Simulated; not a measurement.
**As5S: what a guessed cell relaxes into**

The task: take a trial cell of As5S to zero force and stress.

Program: an electronic-structure code. Level of theory: DFT PBE, scalar-relativistic, plane waves, PAW. These are calculated values, not measurements.

**1. Starting point**

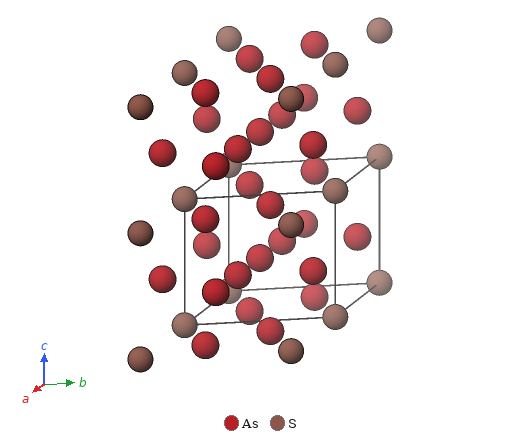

Start, viewed slightly off an axis; arsenic red, sulfur brown. 2×1×2 cells are drawn. Atoms on the faces are drawn again on the opposite ones.

Structure file:

```cif
data_structure
_symmetry_space_group_name_H-M 'P6/mmm'
_symmetry_Int_Tables_number 191
_cell_length_a 5.8876
_cell_length_b 5.8876
_cell_length_c 4.9264
_cell_angle_alpha 90.000
_cell_angle_beta 90.000
_cell_angle_gamma 120.000
_cell_volume 147.89
loop_
_atom_site_label
_atom_site_type_symbol
_atom_site_symmetry_multiplicity
_atom_site_Wyckoff_symbol
_atom_site_fract_x
_atom_site_fract_y
_atom_site_fract_z
_atom_site_occupancy
As1 As 2 c 0.33333 0.66667 0.00000 1
As2 As 3 g 0.50000 0.00000 0.50000 1
S1 S 1 a 0.00000 0.00000 0.00000 1
```

The cell is invented: species swapped into a database cell of DyFe5 (P6/mmm, No. 191), with S on the Dy sites and As on the Fe sites. The dimensions are guesses.

**2. The guess as it stands, on a coarse mesh**

input.yaml

```yaml
crystal:
  lattice:
    - [5.88764432, 0.0, 0.0]
    - [-2.94382216, 5.09884955, 0.0]
    - [0.0, 0.0, 4.92639809]
  atoms:
    - { symbol: As, position: [0.33333333, 0.66666667, 0.0] }
    - { symbol: As, position: [0.66666667, 0.33333333, 0.0] }
    - { symbol: As, position: [0.5, 0.0, 0.5] }
    - { symbol: As, position: [0.5, 0.5, 0.5] }
    - { symbol: As, position: [0.0, 0.5, 0.5] }
    - { symbol: S, position: [0.0, 0.0, 0.0] }
basis:
  ecutwfc: 420
kpoints:
  mp_grid: { grid: [3, 3, 4] }
hamiltonian:
  xc: pbe
scf:
  occupations: { method: gaussian, width: 0.1 }
  lower_state_search: "off"
output:
  forces: true
  stress: true
  eigenvalues: true
```

Started as:

```console
$ dft run input.yaml --threads 1 --pin off --max-ram 2560MiB --backend cpu --events-out ev --progress --plain --runs-dir out
```

The program printed (excerpt; [...] marks lines left out):

```text
Warning: RAYON_NUM_THREADS=1 ignored (pool sized by the plan → 1); use --threads N
[...]
Pseudopotentials: kind: paw
Pseudopotential: As, paw, valence charge 15, recommended cutoff 420 eV (normal), As.paw
Pseudopotential: S, paw, valence charge 6, recommended cutoff 420 eV (normal), S.paw
Functional definition: PBE
[...]
Crystal: 6 atoms, lattice volume = 147.892 Å³
Basis set: ecut = 420 eV, 2861 PW (Γ), exchange–correlation on 80×80×72 points (8 copies of the dense FFT grid, shifted against one another)
Bands: 49, of which v1, the nominal top of the filled ones, is band 41 counted from 1 (40 counted from 0)
Symmetry: 24 space group operations
Space group: P6/mmm (ITA 191), of the structure as read, at distance tolerance 5.3e-5 Å
k-points: 9 of 36
[...]
SCF iter   1: F=—  HF=-25178.374868 eV  |F-HF|=—  |Δ(HF+E_count)|=         —  Δρ=7.00e-3  dr2=1.79e-1  ethr=1.77e-3  ⟨swp⟩=6.3  Hψ=1562  notcnv=0
[...]
SCF iter   7: F=-25178.338945 eV  HF=-25178.338945 eV  |F-HF|=2.12e-8  |Δ(HF+E_count)|=   9.33e-8  Δρ=2.65e-6  dr2=2.24e-8  ethr=1.23e-10  ⟨swp⟩=8.1  Hψ=1754  notcnv=0
[...]
SCF converged after 7 iterations
Free energy (F): -25178.338945 eV
[...]
E sigma→0 (E₀):  -25178.332673 eV
Entropy (-TS):   -0.012543 eV (-2.090 meV/atom)
Fermi energy:    7.511299 eV
[...]
--- Forces (eV/Å), atoms counted from 1 ---
  atom   1  As     0.00000000     0.00000000     0.00000000
  atom   2  As     0.00000000    -0.00000000     0.00000000
  atom   3  As    -0.00000000     0.00000000     0.00000000
  atom   4  As     0.00000000     0.00000000     0.00000000
  atom   5  As     0.00000000     0.00000000     0.00000000
  atom   6  S      0.00000000     0.00000000     0.00000000
[...]
--- Stress (GPa, compression-positive) ---
      -11.193621      -0.000000       0.000000
        0.000000     -11.193621       0.000000
        0.000000       0.000000      -3.509082
  P = ⅓ Tr σ = -8.6321 GPa (-86.321 kbar)
--- Band table (eV; the first three rows and the last of 9) ---
[...]
```

Wall time 8.3 s (1 thread of AMD EPYC (Zen 3), shared host); peak memory 0.41 GiB.

Read-out: pressure -8.6 GPa, largest force 0.00 eV/Å, gap on this mesh none (metal). A guess like this is first relaxed loosely on the coarse mesh.

**3. A loose first relaxation**

input.yaml, as its differences from that of step 2:

```diff
@@ -25 +25,6 @@
   eigenvalues: true
+relax:
+  adjacent_minimum: "off"
+  f_tol: 0.04
+  max_steps: 70
+  cell: { stress_tol: 0.4 }
```

Started as:

```console
$ dft run input.yaml --threads 1 --pin off --max-ram 2560MiB --backend cpu --events-out ev --progress --plain --runs-dir out
```

The program printed:

```text
Warning: RAYON_NUM_THREADS=1 ignored (pool sized by the plan → 1); use --threads N
Engine: dft, x86_64-unknown-linux-gnu
[... 4 set-up lines as earlier in the session ...]
  parameter kappa = 0.804
  parameter beta = 0.06672455060314922
  exchange = pbe_x(kappa = kappa, mu = beta*pi^2/3)
  correlation = pbe_c(beta = beta)
Crystal: 6 atoms, lattice volume = 147.892 Å³
Basis set: ecut = 420 eV, 2861 PW (Γ), exchange–correlation on 80×80×72 points (8 copies of the dense FFT grid, shifted against one another)
Bands: 49, of which v1, the nominal top of the filled ones, is band 41 counted from 1 (40 counted from 0)
[... 2 set-up lines as earlier in the session ...]
k-points: 9 of 36
Non-local potential: As, projectors of the file, l = 0: 2, l = 1: 2, l = 2: 3, l = 3: 1
Non-local potential: S, projectors of the file, l = 0: 2, l = 1: 2, l = 2: 2
PAW form: soft (Blöchl's): semilocal exchange-correlation on the pseudo side does not see the compensation charge
PAW one-centre angular grid: As, 590 points (default); XC on 64 Gauss nodes
PAW one-centre angular grid: S, 110 points (default); XC on 64 Gauss nodes
Initial density: superposition of atomic densities (neutral atoms: chi_scale 0, normalization atom), corrected by the library's trained network
Initial wavefunctions: pseudopotential atomic-orbital guess
Functional: x = pbe(κ = 0.804, μ = 0.2195149727645171), c = pbe(β = 0.06672455060314922)
SCF iter   1: F=—  HF=-25178.374868 eV  |F-HF|=—  |Δ(HF+E_count)|=         —  Δρ=7.00e-3  dr2=1.79e-1  ethr=1.77e-3  ⟨swp⟩=6.3  Hψ=1562  notcnv=0
preconditioner: auto → LDOS  [insulator: Δε(μ)=0.188 eV  Ē_g=7.556 eV  σ=0.100 eV  W_gap=0.81  n_scr=32 (ndim 8)  ℏωp=17.0 eV  f_vac=0.026  D(μ)=1.98/eV (n_scr^D=8)  ε∞_Penn≈6.1  β→1.0]
SCF iter   2: F=—  HF=-25178.346760 eV  |F-HF|=—  |Δ(HF+E_count)|=   2.81e-2  Δρ=3.77e-3  dr2=4.29e-2  ethr=2.21e-4  ⟨swp⟩=2.0  Hψ=683  notcnv=0  defer=10
SCF iter   3: F=—  HF=-25178.338945 eV  |F-HF|=—  |Δ(HF+E_count)|=   7.82e-3  Δρ=3.81e-4  dr2=2.37e-4  ethr=5.29e-5  ⟨swp⟩=2.0  Hψ=543  notcnv=0  defer=10
SCF iter   4: F=—  HF=-25178.338933 eV  |F-HF|=—  |Δ(HF+E_count)|=   1.12e-5  Δρ=1.04e-4  dr2=3.19e-5  ethr=2.92e-7  ⟨swp⟩=2.0  Hψ=784  notcnv=0  defer=10
SCF iter   5: F=—  HF=-25178.338944 eV  |F-HF|=—  |Δ(HF+E_count)|=   1.06e-5  Δρ=3.35e-5  dr2=2.11e-6  ethr=3.94e-8  ⟨swp⟩=2.0  Hψ=787  notcnv=0  defer=10
SCF iter   6: F=—  HF=-25178.338945 eV  |F-HF|=—  |Δ(HF+E_count)|=   6.87e-7  Δρ=1.16e-5  dr2=3.33e-7  ethr=2.60e-9  ⟨swp⟩=2.7  Hψ=720  notcnv=0  defer=10
SCF iter   7: F=-25178.338945 eV  HF=-25178.338945 eV  |F-HF|=2.13e-8  |Δ(HF+E_count)|=   9.33e-8  Δρ=2.65e-6  dr2=2.24e-8  ethr=1.23e-10  ⟨swp⟩=8.1  Hψ=1754  notcnv=0
SCF 1 converged in 7 iterations: F = -25178.338945 eV  dr2 = 2.24e-8
relax step   1: F+E_penalty+E_count = -25178.33894482 eV  Δ(F+E_penalty+E_count) = +0.000e0 eV  max|allowed force component| = 9.637e-19 eV/Å  Δτ_max = 0.0000 Å  P = -8.632 GPa  Ω = 147.892 Å³  (7 SCF iters, dr2 threshold 1.00e-7 eV, accepted)
Crystal: 6 atoms, lattice volume = 132.513 Å³
Basis set: ecut = 420 eV, 2597 PW (Γ), exchange–correlation on 80×80×72 points (8 copies of the dense FFT grid, shifted against one another)
Initial density: handed on by an earlier stage of this run
Initial wavefunctions: those handed on with the density
iter 1 solved again at ethr=3.42e-5 eV; its pass at ethr=3.10e-3 eV (dr2=2.77e-2 eV) is discarded
SCF iter   1: F=—  HF=-25179.213728 eV  |F-HF|=—  |Δ(HF+E_count)|=         —  Δρ=2.95e-3  dr2=2.77e-2  ethr=3.42e-5  ⟨swp⟩=2.1  Hψ=2255  notcnv=0
preconditioner: auto → LDOS  [insulator: Δε(μ)=0.190 eV  Ē_g=8.106 eV  σ=0.100 eV  W_gap=0.62  n_scr=26 (ndim 8)  ℏωp=18.0 eV  f_vac=0.016  D(μ)=1.88/eV (n_scr^D=8)  ε∞_Penn≈5.9  β→1.0]
SCF iter   2: F=—  HF=-25179.213141 eV  |F-HF|=—  |Δ(HF+E_count)|=   5.87e-4  Δρ=2.22e-3  dr2=1.96e-2  ethr=3.42e-5  ⟨swp⟩=2.0  Hψ=583  notcnv=0
SCF iter   3: F=—  HF=-25179.208793 eV  |F-HF|=—  |Δ(HF+E_count)|=   4.35e-3  Δρ=3.18e-4  dr2=2.64e-4  ethr=2.42e-5  ⟨swp⟩=2.0  Hψ=552  notcnv=0
SCF iter   4: F=—  HF=-25179.208799 eV  |F-HF|=—  |Δ(HF+E_count)|=   6.01e-6  Δρ=5.45e-5  dr2=8.53e-6  ethr=3.26e-7  ⟨swp⟩=2.3  Hψ=661  notcnv=0
SCF iter   5: F=-25179.208798 eV  HF=-25179.208798 eV  |F-HF|=1.29e-7  |Δ(HF+E_count)|=   1.11e-6  Δρ=1.09e-5  dr2=2.34e-7  ethr=7.41e-10  ⟨swp⟩=6.3  Hψ=1877  notcnv=0
SCF 2 converged in 5 iterations: F = -25179.208798 eV  dr2 = 2.34e-7
relax step   2: F+E_penalty+E_count = -25179.20879773 eV  Δ(F+E_penalty+E_count) = -8.699e-1 eV  max|allowed force component| = 1.927e-17 eV/Å  Δτ_max = 0.0000 Å  P = -4.658 GPa  Ω = 132.513 Å³  energy of the carried Pulay correction = +1.635e-3 eV  (5 SCF iters, dr2 threshold 6.00e-7 eV, accepted)
Crystal: 6 atoms, lattice volume = 121.931 Å³
Basis set: ecut = 420 eV, 2387 PW (Γ), exchange–correlation on 80×80×72 points (8 copies of the dense FFT grid, shifted against one another)
iter 1 solved again at ethr=1.41e-4 eV; its pass at ethr=3.10e-3 eV (dr2=1.14e-1 eV) is discarded
SCF iter   1: F=—  HF=-25179.699740 eV  |F-HF|=—  |Δ(HF+E_count)|=         —  Δρ=5.12e-3  dr2=1.15e-1  ethr=1.41e-4  ⟨swp⟩=1.8  Hψ=2186  notcnv=0
preconditioner: auto → LDOS  [metal: Δε(μ)=0.022 eV  Ē_g=8.633 eV  σ=0.100 eV  W_gap=0.12  n_scr=28 (ndim 8)  ℏωp=18.7 eV  f_vac=0.012  D(μ)=3.65/eV (n_scr^D=20)  β→1.0]
SCF iter   2: F=—  HF=-25179.672669 eV  |F-HF|=—  |Δ(HF+E_count)|=   2.71e-2  Δρ=1.96e-3  dr2=4.40e-3  ethr=1.41e-4  ⟨swp⟩=2.1  Hψ=609  notcnv=0
SCF iter   3: F=—  HF=-25179.672127 eV  |F-HF|=—  |Δ(HF+E_count)|=   5.43e-4  Δρ=6.26e-4  dr2=1.09e-3  ethr=5.43e-6  ⟨swp⟩=2.0  Hψ=717  notcnv=0
SCF iter   4: F=—  HF=-25179.671472 eV  |F-HF|=—  |Δ(HF+E_count)|=   6.54e-4  Δρ=1.61e-4  dr2=4.05e-5  ethr=1.35e-6  ⟨swp⟩=2.0  Hψ=717  notcnv=0
SCF iter   5: F=—  HF=-25179.671488 eV  |F-HF|=—  |Δ(HF+E_count)|=   1.53e-5  Δρ=5.37e-5  dr2=4.13e-6  ethr=5.00e-8  ⟨swp⟩=2.0  Hψ=716  notcnv=0
SCF iter   6: F=-25179.671488 eV  HF=-25179.671488 eV  |F-HF|=1.16e-7  |Δ(HF+E_count)|=   6.51e-7  Δρ=8.08e-6  dr2=1.25e-7  ethr=7.41e-10  ⟨swp⟩=6.4  Hψ=1939  notcnv=0
SCF 3 converged in 6 iterations: F = -25179.671488 eV  dr2 = 1.25e-7
relax step   3: F+E_penalty+E_count = -25179.67148805 eV  Δ(F+E_penalty+E_count) = -4.627e-1 eV  max|allowed force component| = 1.156e-17 eV/Å  Δτ_max = 0.0000 Å  P = +0.270 GPa  Ω = 121.931 Å³  energy of the carried Pulay correction = +2.864e-3 eV  (6 SCF iters, dr2 threshold 6.00e-7 eV, accepted)
[... 13 lines left out ...]
relax step   4: F+E_penalty+E_count = -25179.84567322 eV  Δ(F+E_penalty+E_count) = -1.742e-1 eV  max|allowed force component| = 3.585e-17 eV/Å  Δτ_max = 0.0000 Å  P = +1.760 GPa  Ω = 119.851 Å³  energy of the carried Pulay correction = +3.110e-3 eV  (8 SCF iters, dr2 threshold 6.00e-7 eV, accepted)
[... 12 lines left out ...]
relax step   5: F+E_penalty+E_count = -25179.87859380 eV  Δ(F+E_penalty+E_count) = -3.292e-2 eV  max|allowed force component| = 1.947e-17 eV/Å  Δτ_max = 0.0000 Å  P = +0.266 GPa  Ω = 123.611 Å³  energy of the carried Pulay correction = +2.646e-3 eV  (7 SCF iters, dr2 threshold 6.00e-7 eV, accepted)
[... 12 lines left out ...]
relax step   6: F+E_penalty+E_count = -25179.88388346 eV  Δ(F+E_penalty+E_count) = -5.290e-3 eV  max|allowed force component| = 5.782e-18 eV/Å  Δτ_max = 0.0000 Å  P = -0.598 GPa  Ω = 124.469 Å³  energy of the carried Pulay correction = +2.545e-3 eV  (7 SCF iters, dr2 threshold 6.00e-7 eV, accepted)
[... 11 lines left out ...]
relax step   7: F+E_penalty+E_count = -25179.88596801 eV  Δ(F+E_penalty+E_count) = -2.085e-3 eV  max|allowed force component| = 2.525e-17 eV/Å  Δτ_max = 0.0000 Å  P = +0.005 GPa  Ω = 123.390 Å³  energy of the carried Pulay correction = +2.675e-3 eV  (6 SCF iters, dr2 threshold 6.00e-7 eV, accepted)
Basis set: ecut = 420 eV, 2437 PW (Γ), exchange–correlation on 72×72×80 points (8 copies of the dense FFT grid, shifted against one another)
Initial wavefunctions: pseudopotential atomic-orbital guess (no wavefunctions were taken with the density)
iter 1 solved again at ethr=3.14e-8 eV; its pass at ethr=3.10e-3 eV (dr2=2.54e-5 eV) is discarded
SCF iter   1: F=—  HF=-25179.885233 eV  |F-HF|=—  |Δ(HF+E_count)|=         —  Δρ=1.28e-4  dr2=2.35e-6  ethr=3.14e-8  ⟨swp⟩=3.1  Hψ=2545  notcnv=0
preconditioner: auto → LDOS  [insulator: Δε(μ)=0.189 eV  Ē_g=8.701 eV  σ=0.100 eV  W_gap=0.57  n_scr=28 (ndim 8)  ℏωp=18.6 eV  f_vac=0.015  D(μ)=6.90/eV (n_scr^D=70)  ε∞_Penn≈5.6  β→1.0]
SCF iter   2: F=—  HF=-25179.885232 eV  |F-HF|=—  |Δ(HF+E_count)|=   1.07e-6  Δρ=2.47e-5  dr2=5.63e-7  ethr=2.90e-9  ⟨swp⟩=2.1  Hψ=824  notcnv=0
SCF iter   3: F=—  HF=-25179.885228 eV  |F-HF|=—  |Δ(HF+E_count)|=   3.17e-6  Δρ=1.05e-5  dr2=1.13e-7  ethr=6.96e-10  ⟨swp⟩=2.1  Hψ=824  notcnv=0
SCF iter   4: F=—  HF=-25179.885228 eV  |F-HF|=—  |Δ(HF+E_count)|=   1.84e-8  Δρ=3.56e-6  dr2=3.47e-8  ethr=1.39e-10  ⟨swp⟩=2.0  Hψ=808  notcnv=0
SCF iter   5: F=—  HF=-25179.885228 eV  |F-HF|=—  |Δ(HF+E_count)|=   3.06e-9  Δρ=1.19e-6  dr2=4.86e-9  ethr=4.28e-11  ⟨swp⟩=2.1  Hψ=811  notcnv=0
SCF iter   6: F=-25179.885228 eV  HF=-25179.885228 eV  |F-HF|=5.75e-10  |Δ(HF+E_count)|=  8.29e-10  Δρ=4.03e-7  dr2=4.05e-10  ethr=4.74e-12  ⟨swp⟩=4.1  Hψ=1425  notcnv=0
SCF 8 converged in 6 iterations: F = -25179.885228 eV  dr2 = 4.05e-10
relax step   8: F+E_penalty+E_count = -25179.88522839 eV  Δ(F+E_penalty+E_count) = +7.396e-4 eV  max|allowed force component| = 1.715e-17 eV/Å  Δτ_max = 0.0000 Å  P = +0.024 GPa  Ω = 123.390 Å³  stress off target by 9.68e-2 GPa  SCF on the basis re-selected at this cell (its energy is not comparable with the rows above)  (6 SCF iters)
basis re-selected at this cell: Δ(F+E_penalty+E_count) = +7.396e-4 eV, ΔP = +0.019 GPa vs the last step (what re-selecting the basis moved, of the pressure what is left beyond the Pulay correction that the steps carried, after the strain that the cell walked since its last selection, with what the two solves' SCF thresholds leave and, on support functions, any second-order correction that the steps lacked; it is no measure of the basis error at this ecutwfc). The dense FFT grid was sized anew with the basis: this SCF ran on 36×36×40 points, the steps before it on 40×40×36, so part of this shift can come from that change (see relax.cell in the input reference). This SCF's stress stands 9.68e-2 GPa from its target on what of the cell is left free (relax.cell.stress_tol is 4.00e-1 GPa) and its largest allowed force component is 1.72e-17 eV/Å (relax.f_tol is 4.00e-2 eV/Å): within both
SCF converged after 6 iterations
Free energy (F): -25179.885228 eV
Harris-Foulkes:  -25179.885228 eV  (|F-HF|=5.75e-10)
Internal energy: -25179.850719 eV  (E = F + TS)
E sigma→0 (E₀):  -25179.867974 eV
Entropy (-TS):   -0.034510 eV (-5.752 meV/atom)
Fermi energy:    10.071189 eV
--- Per-component energies (eV) ---
  E_band       = -1180.340466
  E_kinetic    = 613.119269
  E_local      = -8961.747247  (includes V_loc(G=0)·N_el)
  E_nonlocal   = -3325.526510
  E_hartree    = 4905.974730
  E_xc         = -491.347872
  E_vxc        = -480.922604  (∫ρ·V_xc dr)
  E_paw        = -9771.322395  (= ΣΔE_a)
  E_vpaw       = 1162.787663  (= ΣTr[D̂ρ^β])
  E_aug_tail   = 0.000038  (compensation charges beyond the density's cutoff)
  E_ewald      = -8149.000732
  E_smearing   = -0.034510  (= −TS)
  E_closure    = -0.000000  (closes the sum)
  Σ components = -25179.885228   (vs F -25179.885228, Δ=0.00e0)
--- Forces (eV/Å), atoms counted from 1 ---
  atom   1  As     0.00000000    -0.00000000     0.00000000
  atom   2  As     0.00000000     0.00000000     0.00000000
  atom   3  As    -0.00000000     0.00000000     0.00000000
  atom   4  As     0.00000000     0.00000000     0.00000000
  atom   5  As     0.00000000     0.00000000     0.00000000
  atom   6  S     -0.00000000    -0.00000000     0.00000000
  max |Σ_I F_I| component: 2.31e-18 eV/Å
--- Stress (GPa, compression-positive) ---
       -0.012921       0.000000       0.000000
        0.000000      -0.012921       0.000000
        0.000000       0.000000       0.096753
  P = ⅓ Tr σ = 0.0236 GPa (0.236 kbar)
--- Band table (eV; the first three rows and the last of 9) ---
  k-point 0: bands = ["-26.5821", "-26.5821", "-26.5693", "-26.5693", "-26.5337", "-26.5337", "-26.5266", "-26.5266", "-26.5246", "-26.5095", "-25.9655", "-25.9165", "-25.9165", "-25.9043", "-25.8532", "-25.8532", "-25.8270", "-25.8126", "-25.8126", "-25.7999", "-25.7999", "-25.7972", "-25.7872", "-25.7872", "-25.7319", "-4.8920", "-2.3495", "0.1725", "0.4795", "1.5402", "1.5402", "3.5859", "3.9163", "5.5675", "5.5675", "7.2056", "7.2056", "7.7249", "7.7249", "9.0009", "9.2789", "10.0849", "10.0849", "13.8996", "14.0245", "14.1525", "14.1525", "15.4826", "15.4826"]
  k-point 1: bands = ["-26.5821", "-26.5821", "-26.5693", "-26.5693", "-26.5339", "-26.5339", "-26.5265", "-26.5265", "-26.5245", "-26.5097", "-25.9654", "-25.9165", "-25.9165", "-25.9041", "-25.8533", "-25.8533", "-25.8271", "-25.8125", "-25.8125", "-25.7998", "-25.7998", "-25.7972", "-25.7871", "-25.7871", "-25.7319", "-4.6447", "-2.8487", "-0.0420", "0.6747", "1.6257", "1.6257", "3.3029", "4.9131", "5.8035", "5.8035", "6.4708", "6.4708", "7.2882", "7.2882", "9.0203", "10.0859", "11.3532", "11.3532", "11.5973", "14.0610", "14.0610", "14.7088", "16.5529", "16.6146"]
  k-point 2: bands = ["-26.5821", "-26.5821", "-26.5693", "-26.5693", "-26.5340", "-26.5340", "-26.5264", "-26.5264", "-26.5244", "-26.5100", "-25.9654", "-25.9165", "-25.9165", "-25.9038", "-25.8534", "-25.8534", "-25.8271", "-25.8125", "-25.8125", "-25.7997", "-25.7997", "-25.7972", "-25.7871", "-25.7871", "-25.7319", "-4.1472", "-3.5804", "-0.1545", "0.9497", "1.7199", "1.7199", "2.6992", "5.9494", "5.9494", "6.4346", "6.4346", "6.4765", "6.4765", "7.6023", "7.6751", "9.4840", "11.4154", "12.6625", "12.6625", "14.0399", "14.0399", "15.5474", "16.4670", "16.5699"]
  k-point 8: bands = ["-26.5900", "-26.5768", "-26.5768", "-26.5613", "-26.5347", "-26.5302", "-26.5302", "-26.5257", "-26.5160", "-26.5160", "-25.9040", "-25.9040", "-25.8816", "-25.8754", "-25.8754", "-25.8447", "-25.8338", "-25.8213", "-25.8131", "-25.8131", "-25.8082", "-25.8082", "-25.7973", "-25.7973", "-25.7877", "-2.4647", "-2.4647", "-1.9714", "-1.3419", "-1.3419", "0.8140", "6.2623", "7.0465", "7.0465", "7.2897", "7.2897", "7.6545", "9.1449", "9.1449", "9.6589", "9.6589", "10.1210", "11.9248", "11.9248", "12.2168", "12.9400", "13.1295", "13.1295", "13.4382"]
--- Relaxed structure (7 steps of the walk, 7 accepted, 1 SCFs on fresh bases) ---
  F+E_penalty+E_count = -25179.88522839 eV   max|allowed force component| = 1.715e-17 eV/Å   (the final SCF, on the basis selected at the relaxed cell)
  cell:  # Å, volume = 123.3898 Å³
    - [5.138653573284708, 0.0, 0.0]
    - [-2.569326786642354, 4.450204535712238, 0.0]
    - [0.0, 0.0, 5.395724716583407]
  atoms:
    - { symbol: As, position: [0.3333333333333333, 0.6666666666666666, 0.0] }
    - { symbol: As, position: [0.6666666666666666, 0.3333333333333333, 0.0] }
    - { symbol: As, position: [0.49999999999999994, -1.1116793991497614e-34, 0.49999999999999994] }
    - { symbol: As, position: [0.5, 0.5, 0.49999999999999994] }
    - { symbol: As, position: [2.7755575615628914e-17, 0.5, 0.49999999999999994] }
    - { symbol: S, position: [2.743174777580542e-35, -1.703340061519838e-35, 0.0] }
```

Run time: 73 s. Hardware: 1 thread of AMD EPYC (Zen 3), shared host; peak memory 0.43 GiB.

Step by step:

```csv
step,E - E(step 1) (eV/cell),largest force component (eV/Å),pressure (GPa),volume (Å³)
1,0.0000,0.0000,-8.63,147.89
2,-0.8699,0.0000,-4.66,132.51
3,-1.3325,0.0000,0.27,121.93
4,-1.5067,0.0000,1.76,119.85
5,-1.5396,0.0000,0.27,123.61
6,-1.5449,0.0000,-0.60,124.47
7,-1.5470,0.0000,0.00,123.39
8,-1.5463,0.0000,0.02,123.39
```

Step 1 is the start. Step 8 repeats the geometry before it on a plane-wave basis chosen anew for that cell, so its energy need not be comparable with the rows above.

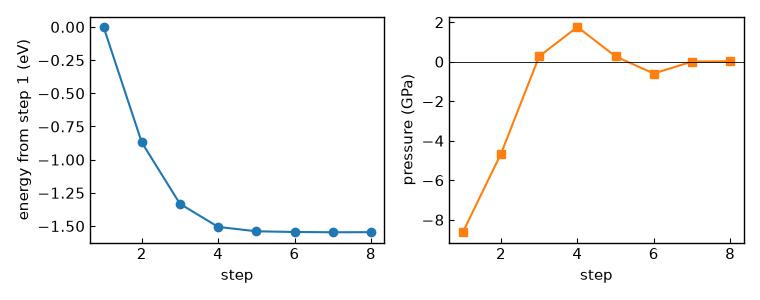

Energy and pressure along the relaxation.

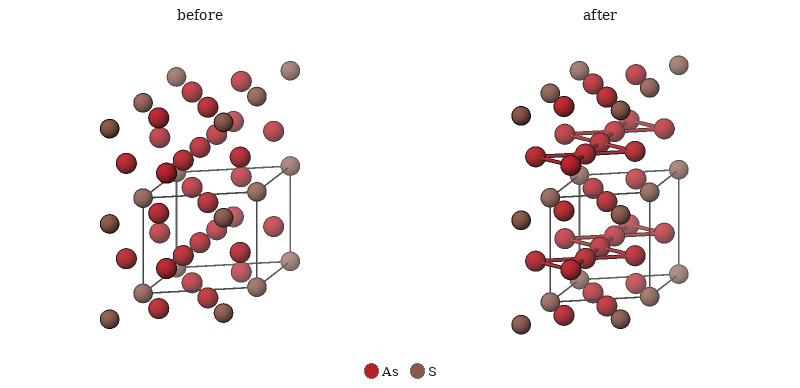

The structure before (left) and after (right) the relaxation, drawn at the same scale.

|  | before | after | change |
| --- | --- | --- | --- |
| a (Å) | 5.888 | 5.139 | -12.7 % |
| b (Å) | 5.888 | 5.139 | -12.7 % |
| c (Å) | 4.926 | 5.396 | +9.5 % |
| volume (Å³/atom) | 24.65 | 20.56 | -16.6 % |
| shortest distance (Å) | 2.944 | 2.569 | -12.7 % |
| space group (0.01 Å) | P6/mmm | P6/mmm | same |

The run keeps the 24 symmetry operations of the start, so it could not have lowered the symmetry.

(Continued in part 2 of 2.)
